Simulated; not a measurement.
# Hg2Ge (model cell, started as antifluorite): phonons and vibrational spectra

How does Hg2Ge (model cell, started as antifluorite) vibrate, and is this structure a minimum?

Program: an electronic-structure code. Level of theory: DFT LDA, scalar-relativistic, plane waves, PAW. Results are calculated unless marked as measured.

The structure was built from a prototype and need not be the compound's stable phase.

### Step 1. The structure

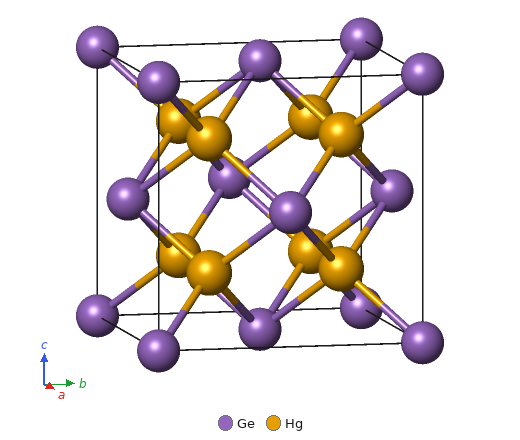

The starting structure, seen slightly off an axis (germanium purple, mercury orange). This picture shows the conventional cell, with its axes. Some periodic images of atoms are drawn too.

### Step 2. Bringing the structure to rest

Harmonic phonons are second derivatives at a point where the forces vanish, and they are wanted at zero stress, so atoms and cell are relaxed first.

Input file input.yaml:

```yaml
crystal:
  lattice:
    - [0.0, 3.34771, 3.34771]
    - [3.34771, 0.0, 3.34771]
    - [3.34771, 3.34771, 0.0]
  atoms:
    - { symbol: Ge, position: [0.0, 0.0, 0.0] }
    - { symbol: Hg, position: [0.25, 0.25, 0.25] }
    - { symbol: Hg, position: [0.75, 0.75, 0.75] }
kpoints:
  mp_grid: { grid: [10, 10, 10] }
hamiltonian:
  xc: lda
scf:
  occupations: { method: gaussian, width: 0.1 }
output:
  forces: true
  stress: true
  eigenvalues: true
  write_density: true
  write_potential: true
  elf: true
  volumetric_format: npy
relax:
  adjacent_minimum: "off"
  f_tol: 0.005
  max_steps: 80
  cell: { stress_tol: 0.05 }
```

Launch:

```sh
> dft run input.yaml --threads 4 --pin off --max-ram 7168MiB --backend cpu --events-out ev --progress --plain --runs-dir out
```

Numbers of over 12 decimals in the logs are rounded to 6 here.

The program printed:

```text
Engine: dft, aarch64-unknown-linux-gnu
Pseudopotentials: kind: paw
Pseudopotential: Ge, paw, valence charge 14, recommended cutoff 420 eV (normal), Ge.paw
Pseudopotential: Hg, paw, valence charge 20, recommended cutoff 420 eV (normal), Hg.paw
Functional definition: SPW92
  exchange = slater_x
  correlation = pw_c
Crystal: 3 atoms, lattice volume = 75.037 Å³
Basis set: ecut = 420 eV, 1459 PW (Γ)
Bands: 33, of which v1, the nominal top of the filled ones, is band 27 counted from 1 (26 counted from 0)
Symmetry: 48 space group operations
Space group: Fm-3m (ITA 225), of the structure as read, at distance tolerance 4.2e-5 Å
k-points: 47 of 1000
Non-local potential: Ge, projectors of the file, l = 0: 2, l = 1: 2, l = 2: 3, l = 3: 1
Non-local potential: Hg, projectors of the file, l = 0: 3, l = 1: 2, l = 2: 2, l = 3: 1
PAW form: soft (Blöchl's): semilocal exchange-correlation on the pseudo side does not see the compensation charge
PAW frozen core: Ge, regenerated for the run's functional, and the local potential with it (the file was generated under x = pbe(κ = 0.804, μ = 0.219515), c = pbe(β = 0.066725))
PAW frozen core: Hg, regenerated for the run's functional, and the local potential with it (the file was generated under x = pbe(κ = 0.804, μ = 0.219515), c = pbe(β = 0.066725))
PAW one-centre angular grid: Ge, 590 points (default); XC on 64 Gauss nodes
PAW one-centre angular grid: Hg, 590 points (default); XC on 64 Gauss nodes
Initial density: superposition of atomic densities (neutral atoms: chi_scale 0, normalization atom), corrected by the library's trained network
Initial wavefunctions: pseudopotential atomic-orbital guess
Functional: x = slater, c = lda
SCF iter   1: F=—  HF=-31259.988817 eV  |F-HF|=—  |Δ(HF+E_count)|=         —  Δρ=4.75e-3  dr2=1.21e-2  ethr=1.77e-3  ⟨swp⟩=5.5  Hψ=5655  notcnv=0  defer=5
preconditioner: auto → none  [insulator: Δε(μ)=0.134 eV  Ē_g=15.405 eV  σ=0.100 eV  W_gap=0.52  n_scr=14 (ndim 8)  ℏωp=26.4 eV  f_vac=0.086  D(μ)=0.95/eV (n_scr^D=0)  ε∞_Penn≈3.9]
SCF iter   2: F=—  HF=-31259.985702 eV  |F-HF|=—  |Δ(HF+E_count)|=   3.12e-3  Δρ=1.91e-3  dr2=1.06e-3  ethr=2.24e-5  ⟨swp⟩=2.1  Hψ=2811  notcnv=0  defer=5
SCF iter   3: F=—  HF=-31259.985441 eV  |F-HF|=—  |Δ(HF+E_count)|=   2.61e-4  Δρ=8.79e-4  dr2=1.83e-4  ethr=1.96e-6  ⟨swp⟩=2.7  Hψ=2987  notcnv=0  defer=5
SCF iter   4: F=—  HF=-31259.985427 eV  |F-HF|=—  |Δ(HF+E_count)|=   1.44e-5  Δρ=3.88e-4  dr2=6.44e-5  ethr=3.39e-7  ⟨swp⟩=2.1  Hψ=2377  notcnv=0  defer=5
SCF iter   5: F=—  HF=-31259.985394 eV  |F-HF|=—  |Δ(HF+E_count)|=   3.23e-5  Δρ=8.17e-5  dr2=2.27e-6  ethr=1.19e-7  ⟨swp⟩=2.0  Hψ=2376  notcnv=0  defer=5
SCF iter   6: F=-31259.985394 eV  HF=-31259.985394 eV  |F-HF|=3.53e-9  |Δ(HF+E_count)|=   3.16e-7  Δρ=1.01e-5  dr2=3.11e-8  ethr=1.85e-10  ⟨swp⟩=10.3  Hψ=10318  notcnv=0
SCF 1 converged in 6 iterations: F = -31259.985394 eV  dr2 = 3.11e-8
  greatest PAW one-centre occupation: 1.000 electrons in one spin orbital (limit 2), on the Hg atom at site 2 (counted from 0), in its partial waves of l = 0
relax step   1: F+E_penalty+E_count = -31259.98539384 eV  Δ(F+E_penalty+E_count) = +0.000e0 eV  max|allowed force component| = 5.011e-18 eV/Å  Δτ_max = 0.0000 Å  P = -4.504 GPa  Ω = 75.037 Å³  (6 SCF iters, dr2 threshold 1.00e-7 eV, accepted)
Crystal: 3 atoms, lattice volume = 66.801 Å³
Basis set: ecut = 420 eV, 1291 PW (Γ)
Initial density: handed on by an earlier stage of this run
Initial wavefunctions: those handed on with the density
iter 1 solved again at ethr=1.05e-4 eV; its pass at ethr=3.10e-3 eV (dr2=5.66e-2 eV) is discarded
SCF iter   1: F=—  HF=-31260.103069 eV  |F-HF|=—  |Δ(HF+E_count)|=         —  Δρ=6.85e-3  dr2=5.92e-2  ethr=1.05e-4  ⟨swp⟩=1.0  Hψ=7196  notcnv=0
preconditioner: auto → Kerker (q_TF=auto, 2.633 Å⁻¹)  [metal: Δε(μ)=0.080 eV  Ē_g=16.048 eV  σ=0.100 eV  W_gap=0.43  n_scr=14 (ndim 8)  ℏωp=28.0 eV  f_vac=0.063  D(μ)=0.92/eV (n_scr^D=0)]
SCF iter   2: F=—  HF=-31260.089654 eV  |F-HF|=—  |Δ(HF+E_count)|=   1.34e-2  Δρ=3.59e-3  dr2=1.79e-2  ethr=1.05e-4  ⟨swp⟩=1.0  Hψ=1551  notcnv=0
SCF iter   3: F=—  HF=-31260.083951 eV  |F-HF|=—  |Δ(HF+E_count)|=   5.70e-3  Δρ=1.00e-3  dr2=8.61e-4  ethr=3.31e-5  ⟨swp⟩=2.0  Hψ=2102  notcnv=0
SCF iter   4: F=—  HF=-31260.083799 eV  |F-HF|=—  |Δ(HF+E_count)|=   1.53e-4  Δρ=3.37e-4  dr2=6.86e-5  ethr=1.60e-6  ⟨swp⟩=2.0  Hψ=2612  notcnv=0
SCF iter   5: F=—  HF=-31260.083718 eV  |F-HF|=—  |Δ(HF+E_count)|=   8.06e-5  Δρ=1.29e-4  dr2=2.36e-5  ethr=1.27e-7  ⟨swp⟩=2.0  Hψ=2401  notcnv=0
SCF iter   6: F=—  HF=-31260.083716 eV  |F-HF|=—  |Δ(HF+E_count)|=   1.69e-6  Δρ=5.39e-5  dr2=4.48e-6  ethr=4.38e-8  ⟨swp⟩=2.0  Hψ=2331  notcnv=0
SCF iter   7: F=-31260.083717 eV  HF=-31260.083717 eV  |F-HF|=4.78e-8  |Δ(HF+E_count)|=   1.72e-7  Δρ=1.53e-5  dr2=2.83e-7  ethr=5.56e-10  ⟨swp⟩=8.5  Hψ=10054  notcnv=0
SCF 2 converged in 7 iterations: F = -31260.083717 eV  dr2 = 2.83e-7
relax step   2: F+E_penalty+E_count = -31260.08371671 eV  Δ(F+E_penalty+E_count) = -9.832e-2 eV  max|allowed force component| = 6.515e-17 eV/Å  Δτ_max = 0.0000 Å  P = +1.530 GPa  Ω = 66.801 Å³  energy of the carried Pulay correction = +1.633e-3 eV  (7 SCF iters, dr2 threshold 3.00e-7 eV, accepted)
Crystal: 3 atoms, lattice volume = 68.712 Å³
Basis set: ecut = 420 eV, 1363 PW (Γ)
iter 1 solved again at ethr=7.21e-6 eV; its pass at ethr=3.10e-3 eV (dr2=3.90e-3 eV) is discarded
SCF iter   1: F=—  HF=-31260.091525 eV  |F-HF|=—  |Δ(HF+E_count)|=         —  Δρ=1.76e-3  dr2=4.13e-3  ethr=7.21e-6  ⟨swp⟩=1.1  Hψ=7051  notcnv=0
preconditioner: auto → Kerker (q_TF=auto, 2.621 Å⁻¹)  [metal: Δε(μ)=0.007 eV  Ē_g=15.936 eV  σ=0.100 eV  W_gap=0.04  n_scr=14 (ndim 8)  ℏωp=27.6 eV  f_vac=0.074  D(μ)=0.94/eV (n_scr^D=0)]
SCF iter   2: F=—  HF=-31260.090593 eV  |F-HF|=—  |Δ(HF+E_count)|=   9.32e-4  Δρ=9.36e-4  dr2=1.28e-3  ethr=7.21e-6  ⟨swp⟩=1.0  Hψ=1551  notcnv=0
SCF iter   3: F=—  HF=-31260.090190 eV  |F-HF|=—  |Δ(HF+E_count)|=   4.04e-4  Δρ=2.67e-4  dr2=5.72e-5  ethr=2.37e-6  ⟨swp⟩=2.0  Hψ=2107  notcnv=0
SCF iter   4: F=—  HF=-31260.090187 eV  |F-HF|=—  |Δ(HF+E_count)|=   2.59e-6  Δρ=9.12e-5  dr2=5.12e-6  ethr=1.06e-7  ⟨swp⟩=2.0  Hψ=2446  notcnv=0
SCF iter   5: F=—  HF=-31260.090180 eV  |F-HF|=—  |Δ(HF+E_count)|=   6.94e-6  Δρ=3.38e-5  dr2=1.63e-6  ethr=9.47e-9  ⟨swp⟩=2.0  Hψ=2431  notcnv=0
SCF iter   6: F=—  HF=-31260.090180 eV  |F-HF|=—  |Δ(HF+E_count)|=   7.30e-8  Δρ=1.35e-5  dr2=3.16e-7  ethr=3.01e-9  ⟨swp⟩=2.3  Hψ=1892  notcnv=0
SCF iter   7: F=-31260.090180 eV  HF=-31260.090180 eV  |F-HF|=3.40e-9  |Δ(HF+E_count)|=   9.36e-9  Δρ=4.38e-6  dr2=1.95e-8  ethr=5.56e-10  ⟨swp⟩=7.9  Hψ=8307  notcnv=0
SCF 3 converged in 7 iterations: F = -31260.090180 eV  dr2 = 1.95e-8
relax step   3: F+E_penalty+E_count = -31260.09018002 eV  Δ(F+E_penalty+E_count) = -6.463e-3 eV  max|allowed force component| = 3.200e-17 eV/Å  Δτ_max = 0.0000 Å  P = -0.323 GPa  Ω = 68.712 Å³  energy of the carried Pulay correction = +1.237e-3 eV  (7 SCF iters, dr2 threshold 3.00e-7 eV, accepted)
[...]
relax step   4: F+E_penalty+E_count = -31260.09061252 eV  Δ(F+E_penalty+E_count) = -4.325e-4 eV  max|allowed force component| = 4.664e-17 eV/Å  Δτ_max = 0.0000 Å  P = -0.017 GPa  Ω = 68.372 Å³  energy of the carried Pulay correction = +1.307e-3 eV  (5 SCF iters, dr2 threshold 2.60e-7 eV, accepted)
Initial wavefunctions: pseudopotential atomic-orbital guess (no wavefunctions were taken with the density)
iter 1 solved again at ethr=1.88e-8 eV; its pass at ethr=3.10e-3 eV (dr2=1.02e-5 eV) is discarded
SCF iter   1: F=—  HF=-31260.089111 eV  |F-HF|=—  |Δ(HF+E_count)|=         —  Δρ=1.76e-4  dr2=3.38e-6  ethr=1.88e-8  ⟨swp⟩=3.9  Hψ=9653  notcnv=0
preconditioner: auto → Kerker (q_TF=auto, 2.623 Å⁻¹)  [metal: Δε(μ)=0.040 eV  Ē_g=15.954 eV  σ=0.100 eV  W_gap=0.22  n_scr=14 (ndim 8)  ℏωp=27.7 eV  f_vac=0.072  D(μ)=0.94/eV (n_scr^D=0)]
SCF iter   2: F=—  HF=-31260.089111 eV  |F-HF|=—  |Δ(HF+E_count)|=   4.86e-8  Δρ=9.41e-5  dr2=1.07e-6  ethr=6.26e-9  ⟨swp⟩=2.3  Hψ=2722  notcnv=0
SCF iter   3: F=—  HF=-31260.089111 eV  |F-HF|=—  |Δ(HF+E_count)|=   7.92e-8  Δρ=2.74e-5  dr2=1.24e-7  ethr=1.99e-9  ⟨swp⟩=2.8  Hψ=2875  notcnv=0
SCF iter   4: F=—  HF=-31260.089111 eV  |F-HF|=—  |Δ(HF+E_count)|=   4.46e-8  Δρ=4.25e-6  dr2=1.02e-8  ethr=2.29e-10  ⟨swp⟩=2.0  Hψ=1870  notcnv=0
SCF iter   5: F=—  HF=-31260.089111 eV  |F-HF|=—  |Δ(HF+E_count)|=   2.39e-9  Δρ=1.61e-6  dr2=1.86e-9  ethr=1.89e-11  ⟨swp⟩=2.0  Hψ=2391  notcnv=0
SCF iter   6: F=—  HF=-31260.089111 eV  |F-HF|=—  |Δ(HF+E_count)|=  5.38e-10  Δρ=4.81e-7  dr2=2.88e-10  ethr=3.44e-12  ⟨swp⟩=2.0  Hψ=2433  notcnv=0
SCF iter   7: F=—  HF=-31260.089111 eV  |F-HF|=—  |Δ(HF+E_count)|=  4.37e-11  Δρ=1.78e-7  dr2=4.71e-11  ethr=1.00e-12  ⟨swp⟩=1.1  Hψ=1557  notcnv=0
SCF iter   8: F=-31260.089111 eV  HF=-31260.089111 eV  |F-HF|=3.64e-12  |Δ(HF+E_count)|=  1.82e-11  Δρ=6.62e-8  dr2=4.23e-12  ethr=1.00e-12  ⟨swp⟩=5.1  Hψ=5872  notcnv=0
SCF 5 converged in 8 iterations: F = -31260.089111 eV  dr2 = 4.23e-12
relax step   5: F+E_penalty+E_count = -31260.08911060 eV  Δ(F+E_penalty+E_count) = +1.502e-3 eV  max|allowed force component| = 3.200e-17 eV/Å  Δτ_max = 0.0000 Å  P = -0.010 GPa  Ω = 68.372 Å³  stress off target by 1.03e-2 GPa  SCF on the basis re-selected at this cell (its energy is not comparable with the rows above)  (8 SCF iters)
basis re-selected at this cell: Δ(F+E_penalty+E_count) = +1.502e-3 eV, ΔP = +0.007 GPa vs the last step (what re-selecting the basis moved, of the pressure what is left beyond the Pulay correction that the steps carried, after the strain that the cell walked since its last selection, with what the two solves' SCF thresholds leave and, on support functions, any second-order correction that the steps lacked; it is no m [...]
SCF converged after 8 iterations
Free energy (F): -31260.089111 eV
Harris-Foulkes:  -31260.089111 eV  (|F-HF|=3.64e-12)
Internal energy: -31260.084406 eV  (E = F + TS)
E sigma→0 (E₀):  -31260.086759 eV
Entropy (-TS):   -0.004704 eV (-1.568 meV/atom)
Fermi energy:    13.032832 eV
--- Per-component energies (eV) ---
  E_band       = -956.450554
  E_kinetic    = 1321.417951
  E_local      = -7684.387725  (includes V_loc(G=0)·N_el)
  E_nonlocal   = 578.094297
  E_hartree    = 3313.077511
  E_xc         = -514.596341
  E_vxc        = -590.956349  (∫ρ·V_xc dr)
  E_paw        = -21248.331486  (= ΣΔE_a)
  E_vpaw       = -1206.775498  (= ΣTr[D̂ρ^β])
  E_aug_tail   = 0.001944  (compensation charges beyond the density's cutoff)
  E_ewald      = -7028.421071
  E_core_change = 3.060512  (= ΣΔE_core)
  E_smearing   = -0.004704  (= −TS)
  E_closure    = -0.000000  (closes the sum)
  Σ components = -31260.089111   (vs F -31260.089111, Δ=0.00e0)
--- Forces (eV/Å), atoms counted from 1 ---
  atom   1  Ge     0.00000000    -0.00000000    -0.00000000
  atom   2  Hg    -0.00000000    -0.00000000    -0.00000000
  atom   3  Hg     0.00000000     0.00000000     0.00000000
  max |Σ_I F_I| component: 1.85e-17 eV/Å
--- Stress (GPa, compression-positive) ---
       -0.010324       0.000000      -0.000000
        0.000000      -0.010324       0.000000
        0.000000       0.000000      -0.010324
  P = ⅓ Tr σ = -0.0103 GPa (-0.103 kbar)
--- Band table (eV; the first three rows and the last of 47) ---
  k-point 0: bands = [... 23 lower, 6.8172, 11.6937, 14.1300, 14.4405, 14.4405, 14.4405, 15.2142, 15.2142, ... 2 higher]
  k-point 1: bands = [... 23 lower, 6.7569, 11.4056, 12.8941, 14.1156, 14.1156, 14.6593, 15.6191, 15.6191, ... 2 higher]
  k-point 2: bands = [... 23 lower, 6.5887, 10.3235, 11.9466, 13.6937, 13.6937, 15.4853, 16.1946, 16.1946, ... 2 higher]
  k-point 46: bands = [... 23 lower, 7.1010, 8.2731, 8.6677, 9.9306, 14.6765, 16.2478, 16.7408, 18.2394, ... 2 higher]
--- Relaxed structure (4 steps of the walk, 4 accepted, 1 SCFs on fresh bases) ---
  F+E_penalty+E_count = -31260.08911060 eV   max|allowed force component| = 3.200e-17 eV/Å   (the final SCF, on the basis selected at the relaxed cell)
  cell:  # Å, volume = 68.3716 Å³
    - [0, 3.245502, 3.245502]
    - [3.245502, 0, 3.245502]
    - [3.245502, 3.245502, 0]
  atoms:
    - { symbol: Ge, position: [0, 0, 0] }
    - { symbol: Hg, position: [0.25, 0.25, 0.25] }
    - { symbol: Hg, position: [0.750000, 0.750000, 0.750000] }
```

The job ended after 19 s (4 threads of Arm Neoverse N1, shared host; peak memory 0.43 GiB).

Step by step:

```tsv
step	energy less that of the first step (eV)	largest force component (eV/Å)	pressure (GPa)	volume (Å³)
1	0.0000	0.0000	-4.50	75.04
2	-0.0983	0.0000	1.53	66.80
3	-0.1048	0.0000	-0.32	68.71
4	-0.1052	0.0000	-0.02	68.37
5*	-0.1037	0.0000	-0.01	68.37
```

Relaxation steps marked * repeat the geometry before them on a plane-wave basis chosen anew for their cell, so energy and pressure can jump there.

The run keeps the 48 symmetry operations that it works with, so distortions that break them were not tested.

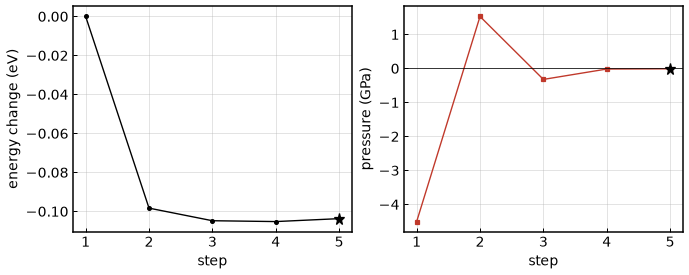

Energy and pressure along the relaxation. Stars mark steps on a basis chosen anew.

```tsv
conventional cell, symmetrised	before	after	change
a (Å)	6.695	6.491	-3.1 %
b (Å)	6.695	6.491	-3.1 %
c (Å)	6.695	6.491	-3.1 %
volume (Å³/atom)	25.01	22.79	-8.9 %
```

The relaxed structure:

```
Ge Hg
1.0
     0.00000    3.24550    3.24550
     3.24550    0.00000    3.24550
     3.24550    3.24550    0.00000
Ge Hg
1 2
Cartesian
  0.0000 0.0000 0.0000
  1.6228 1.6228 1.6228
  4.8683 4.8683 4.8683
```

Numbers from this step:

```
pressure          : -0.01032 GPa
volume per atom   : 22.79 Å³
gap on the k-mesh : 0 eV
```

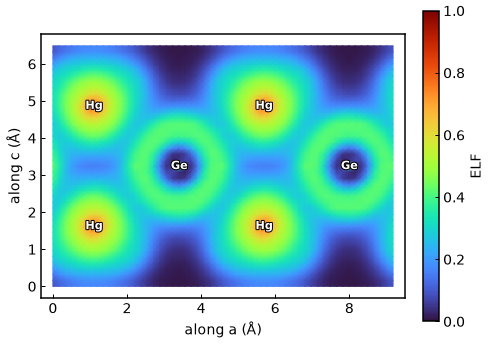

ELF in the ac plane of a cell with a along [110], b along [-110] and c along [001] of the cube at fractional y = 0.000, with atoms of Ge and Hg within 0.2 Å of it. It is the smooth field of the valence electrons, not physical close to the nuclei. The map starts off the cell's origin, so that atoms lie inside it.

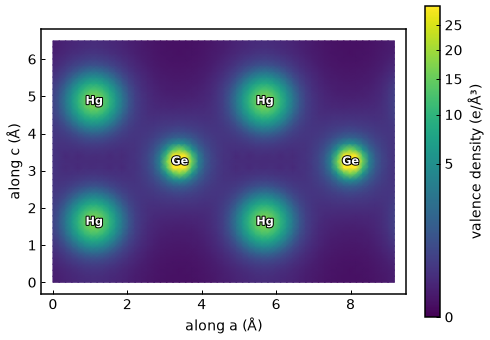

Valence density in the ac plane of a cell with a along [110], b along [-110] and c along [001] of the cube at fractional y = 0.000, with atoms of Ge and Hg within 0.2 Å of it. It is the smooth field of the valence electrons, not physical close to the nuclei. The map starts off the cell's origin, so that atoms lie inside it. The colour scale is stretched toward low values.

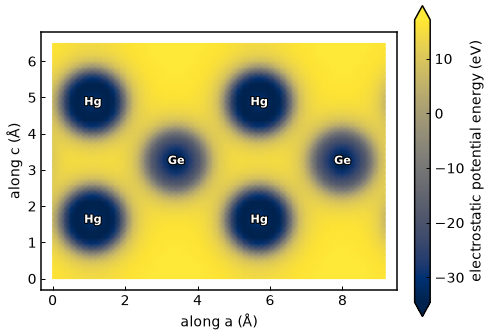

Electrostatic potential energy in the ac plane of a cell with a along [110], b along [-110] and c along [001] of the cube at fractional y = 0.000, with atoms of Ge and Hg within 0.2 Å of it. With pseudopotentials it is smooth inside the atoms' cores, unlike the true potential. The map starts off the cell's origin, so that atoms lie inside it.

In this step the volume went from 25.01 to 22.79 Å³/atom.

### Step 3. Relaxation

The relaxation is repeated from its end on the same settings, as a check that it has come to rest.

input.yaml: that of step 2 with these lines changed.

```diff
@@ -2,5 +2,5 @@
   lattice:
-    - [0.0, 3.34771, 3.34771]
-    - [3.34771, 0.0, 3.34771]
-    - [3.34771, 3.34771, 0.0]
+    - [0.0, 3.2455022485, 3.2455022485]
+    - [3.2455022485, 0.0, 3.2455022485]
+    - [3.2455022485, 3.2455022485, 0.0]
   atoms:
```

The program printed:

```text
[...]
Crystal: 3 atoms, lattice volume = 68.372 Å³
Basis set: ecut = 420 eV, 1363 PW (Γ)
Bands: 33, of which v1, the nominal top of the filled ones, is band 27 counted from 1 (26 counted from 0)
Symmetry: 48 space group operations
[...]
k-points: 47 of 1000
[...]
--- Relaxed structure (1 steps of the walk, 1 accepted, 1 SCFs on fresh bases) ---
[...]
cell:  # Å, volume = 68.3716 Å³
    - [0.0, 3.2455022485, 3.2455022485]
    - [3.2455022485, 0.0, 3.2455022485]
    - [3.2455022485, 3.2455022485, 0.0]
  atoms:
    - { symbol: Ge, position: [0.0, 0.0, 0.0] }
    - { symbol: Hg, position: [0.250000, 0.250000, 0.250000] }
    - { symbol: Hg, position: [0.750000, 0.750000, 0.750000] }
[key lines of the parts left out:]
SCF converged after 4 iterations
Free energy (F): -31260.089111 eV
Fermi energy:    13.032834 eV
P = ⅓ Tr σ = -0.0103 GPa (-0.103 kbar)
```

Run time: 7.7 s. Hardware: 4 threads; peak memory 0.42 GiB; 23 s of CPU time.

Little changed from the start: no atom moved by 0.005 Å and no cell edge by 0.1 %.

Numbers from this step:

```yaml
pressure: -0.01033 GPa
```

In this step the volume went from 22.79 to 22.79 Å³/atom.

### Step 4. Relaxing to small forces for the phonons

Phonons need a cell at rest on their own settings, so the relaxation is repeated with tight tolerances on forces and stress on the k mesh and occupations of the first response run.

input.yaml, the sections that differ from step 3:

```yaml
kpoints:
  mp_grid: { grid: [12, 12, 12] }
scf:
  occupations: { method: methfessel_paxton, width: 0.15 }
output:
  forces: true
  stress: true
  eigenvalues: true
relax:
  adjacent_minimum: "off"
  f_tol: 0.001
  max_steps: 60
  cell: { stress_tol: 0.01 }
# crystal, hamiltonian: as in step 3
```

The program printed:

```text
[...]
Crystal: 3 atoms, lattice volume = 68.372 Å³
Basis set: ecut = 420 eV, 1363 PW (Γ)
Bands: 33, of which v1, the nominal top of the filled ones, is band 27 counted from 1 (26 counted from 0)
Symmetry: 48 space group operations
[...]
k-points: 72 of 1728
[...]
k-point 71: bands = [... 23 lower, 7.1734, 8.4486, 8.4486, 9.8768, 15.7390, 15.7390, 16.7226, 17.7444, ... 2 higher]
--- Relaxed structure (3 steps of the walk, 3 accepted, 1 SCFs on fresh bases) ---
[...]
cell:  # Å, volume = 68.2946 Å³
    - [0, 3.244284, 3.244284]
    - [3.244284, 0, 3.244284]
    - [3.244284, 3.244284, 0]
  atoms:
    - { symbol: Ge, position: [0, 0, 0] }
    - { symbol: Hg, position: [0.25, 0.25, 0.25] }
    - { symbol: Hg, position: [0.75, 0.75, 0.75] }
[key lines of the parts left out:]
SCF converged after 6 iterations
Free energy (F): -31260.085536 eV
Fermi energy:    13.083375 eV
P = ⅓ Tr σ = 0.0004 GPa (0.004 kbar)
```

Wall time 18 s (4 threads); peak memory 0.45 GiB.

Little changed from the start: no atom moved by 0.005 Å and no cell edge by 0.1 %.

This step gave:

| Quantity | Value |
| --- | --- |
| pressure | 4.48e-4 GPa |
| volume per atom | 22.76 Å³ |

The forces vanish by symmetry and the pressure is 0.000 GPa, within the tolerances set. The cell now holds 22.76 Å³/atom.

(Part 1 of 2 ends here.)

[Logs are printed without paths, hosts, clocks, repeated set-up lines and the standing remarks that a program may print on its own settings, such as how far it seeks lower states.]

[Hosts, paths, dates, database ids (printed as entryN), source tags and the programs' standing remarks are cut or masked in the printed files.]
